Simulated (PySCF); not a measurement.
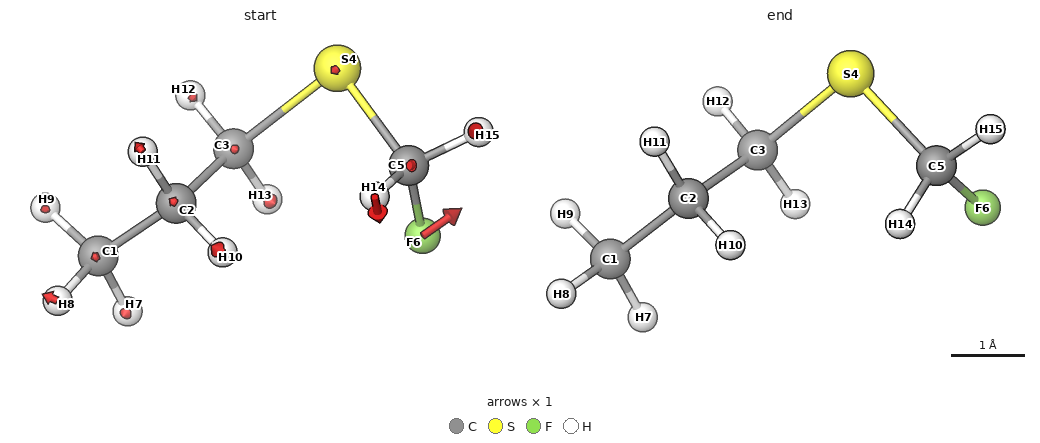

The structure of C$_{4}$H$_{9}$FS before (left) and after (right) a relaxation, at one scale. The red arrows give the displacements, at their true length.

A ball-and-stick model, seen from a free direction.

The start comes from MMFF94s. Its atoms were then displaced at random by about 0.03 Å.

The calculation used PySCF, PBE0-D3(BJ)/def2-SVP geometry optimisation, gas phase. 

Question: Describe what moved and what it gained.

Answer: F6 moves most after the best rigid fit: 0.71 Å. Largest moves by element: F 0.71 Å, H 0.56 Å, C 0.17 Å, S 0.13 Å. Some distances before and after: C3–S4 1.970 → 1.818 Å, C1–C2 1.427 → 1.522 Å, C1–H7 1.165 → 1.102 Å, C5–H14 1.054 → 1.103 Å. Bond angles that change, for instance: H7–C1–H9 102.1° → 107.4°, H7–C1–H8 103.1° → 107.6°, C1–C2–H11 106.8° → 110.3°. Among other motions, groups turn about S4–C5 by about 25°. The energy falls by 0.701 eV in 12 geometry steps.

Time and hardware: the PBE0-D3(BJ)/def2-SVP geometry optimisation behind this (15 atoms in its input) took 86 s of wall time on one thread of Arm Neoverse V1, with a peak memory of 0.5 GiB. The host was shared, so the time is rough.
